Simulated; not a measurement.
# As on the B site in BN: how the atoms around it move

As on the B site in BN, a crystal with space group P6₃mc: charge state −1, in a supercell of 128 atoms whose total spin moment was set to 1 μB. The atoms were relaxed with r²SCAN.

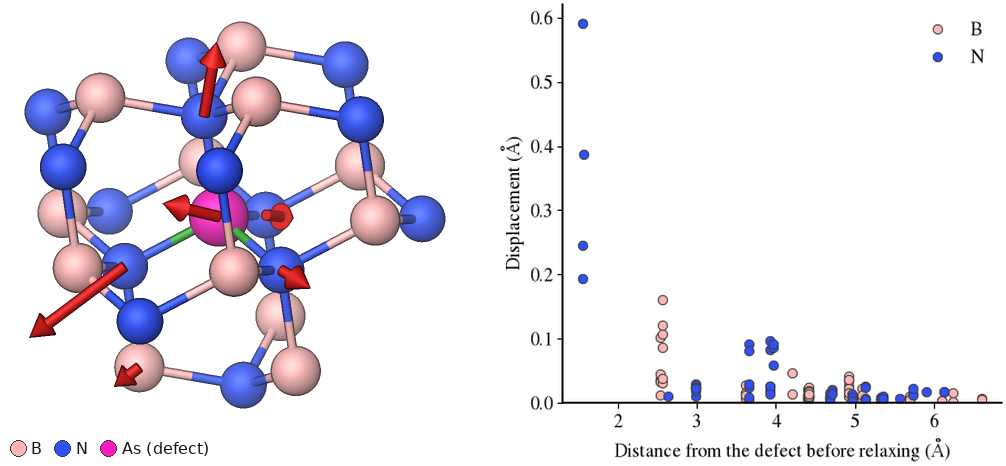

Left: the surroundings of the defect before relaxing, with arrows 3 times as long as the displacements. Right: how far each other atom moves.

The nearest neighbours of the As atom are four N. Their distance from it grows from 1.56 to 1.94 Å on average. They don't all do so alike: afterwards they lie between 1.84 and 2.08 Å away. As itself leaves the site's centre by 0.33 Å. The largest displacement of another atom is 0.59 Å; beyond 4.9 Å, half the shortest distance between a defect and its periodic image, no atom moves by more than 0.03 Å.

Cost of the run (relaxation of atoms, r2SCAN, spin-polarised, B63AsN64, 128 atoms, charge -1, k-mesh 1×1×1, cutoff 500 eV): 17 min of wall time on 4 threads of Intel Xeon Platinum 8259CL at 2.50GHz (Skylake/Cascade Lake), shared host.
